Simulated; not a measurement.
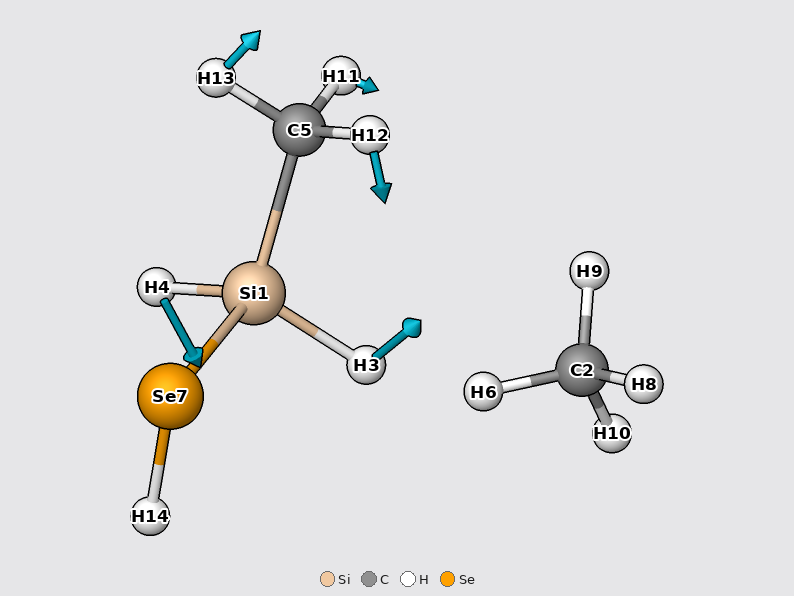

The arrows show one normal mode. Harmonic vibrations computed with RKS PBE0-D4/def2-TZVP at a stationary point of the same level.

Question: Describe the motion.

Answer: Mostly angle bending.

Question: At what wavenumber does it lie?

Answer: 488 cm⁻¹; it is mode 11 of 36 counted from the lowest.

The PBE0-D4/def2-TZVP vibrational analysis behind this (14 atoms in its input) took 4.7 min (wall time) on 8 threads of Intel Xeon at 2.5 GHz. The host was shared, so the time is rough. The program was a development build.
